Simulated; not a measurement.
# FGeH$_{3}$···NH$_{3}$: what the fields show

```xyz
9

Ge   -0.8562    1.1597   -0.3685
N     1.2014   -1.6382    0.4879
H    -1.7244   -0.0781   -0.6455
H    -1.6840    2.4562   -0.3588
H     0.3580    1.2591   -1.3060
H     0.9219   -0.8717    1.1021
F    -0.2296    0.9942    1.2675
H     0.3421   -2.0639    0.1366
H     1.6709   -1.2172   -0.3151
```

All numbers below come from an electronic-structure code, RKS B3LYP/def2-SVP.

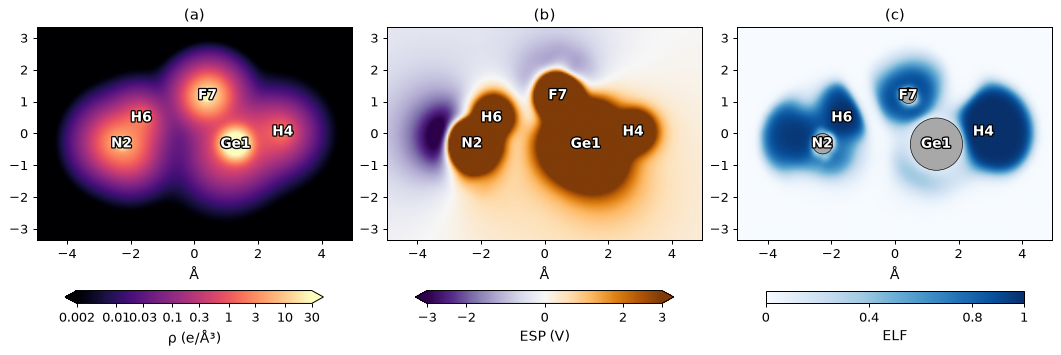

Figure 1. (a) electron density; (b) molecular electrostatic potential; (c) ELF on the plane of atoms H4, Ge1 and F7. Grey discs cover the atomic cores in the ELF map.

What do the fields say about this system?

Answer.
- Atoms in the plane: Ge, N, H and F.
- F7···H6 (2.20 Å): the density falls to about 0.1 e/Å³ on the way; the ELF dips to about 0.05 between them; a closed-shell contact with the geometry of a hydrogen bond.
- Ge–F (1.76 Å): ρ is about 0.86 e/Å³ halfway; the ELF peaks at about 0.85 in the valence shell of F, 0.5 Å from its nucleus, and is about 0.20 at the midpoint.
- N–H (1.02 Å): the density is about 2.8 e/Å³ at the midpoint; the ELF climbs to about 1 towards the hydrogen, as it does in any bond to H; an ordinary covalent bond to hydrogen.
- Ge–H (1.54 Å): the density is about 1.1 e/Å³ at the midpoint; the ELF climbs to about 1 towards the hydrogen.
- The ELF also peaks beside N2 and F7, away from the bonds: lone-pair regions.
- Outside the dense part of the complex the potential is most negative (−3.4 V) near N2.

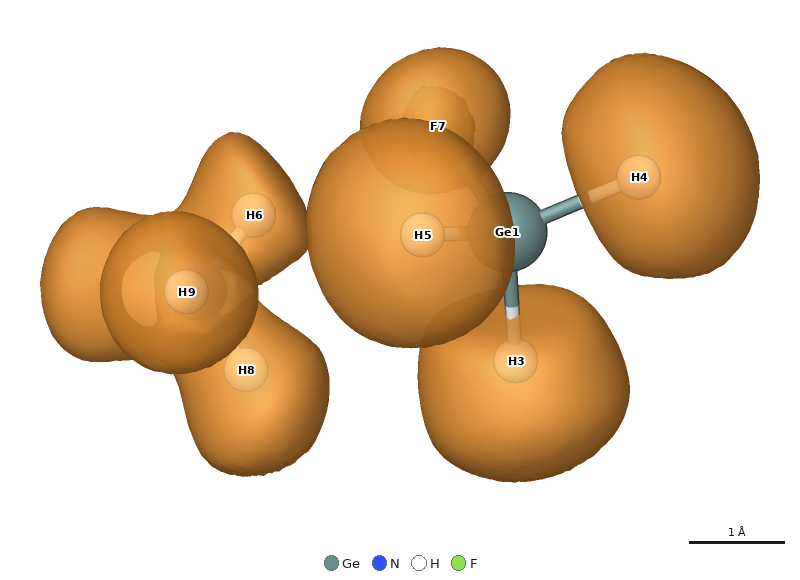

Figure 2. Isosurface of the ELF at 0.75 (orange), seen at an oblique angle. Only the valence region is drawn (cores and ρ < 0.01 e/Å³ removed).

Identify the bonds, lone pairs and shells in this picture.

Answer. The surface consists of three regions around hydrogen nuclei, one region wrapped around F (its valence shell) and one joined region spread over several atoms (H, N), in which their bonds and any lone pairs are merged.

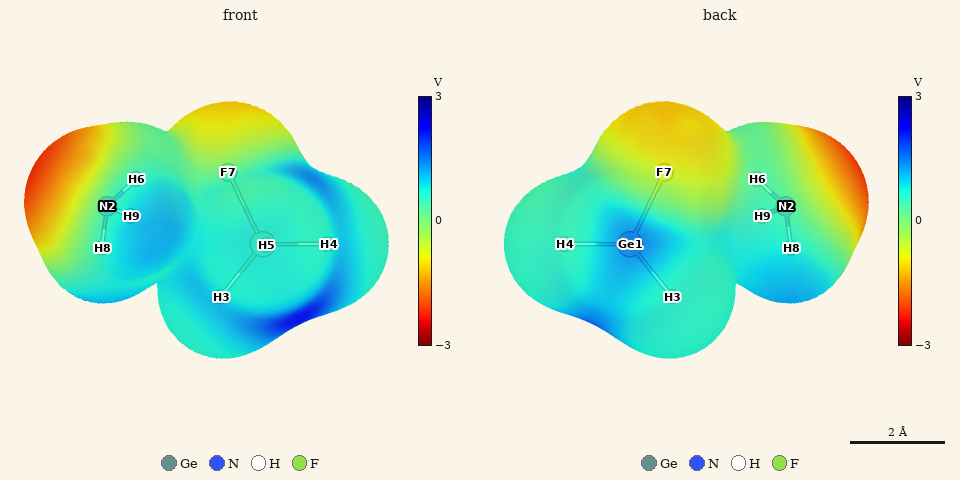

Figure 3. The molecular electrostatic potential painted on the density surface at 0.002 e/bohr³, seen from the front and from behind; red is negative and blue positive.

Describe the electrostatic potential map.

Answer. The most negative region (about −2.2 V) lies over N2, the most positive (about +2.2 V) over Ge1. N2 is a likely acceptor of a hydrogen bond.

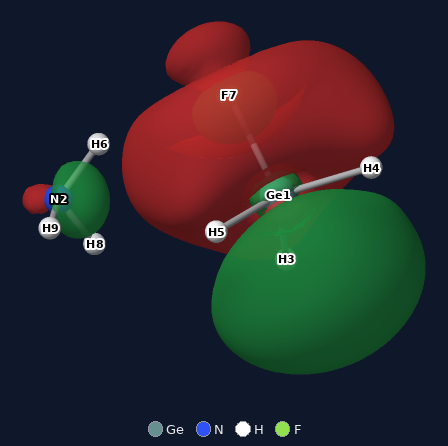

Figure 4. The LUMO at ±0.08 Å⁻³ᐟ² (green and red are the two phases), seen at a tilt.

What is the character of this orbital?

Answer. It lies mainly on Ge1 (about 65 %) and F7 (about 15 %). Its energy is −0.40 eV.

Cost: the B3LYP/def2-SVP relaxation behind this (9 atoms in its input) took 13 s of wall time on 2 threads of Arm Neoverse V2, with a peak memory of 0.18 GiB. The command was `dft run input.yaml --threads 2 --pin off --max-ram 3072MiB --backend cpu --events-out ev --progress --plain --runs-dir out`. The host was shared, so the time is rough. The program was a development build.
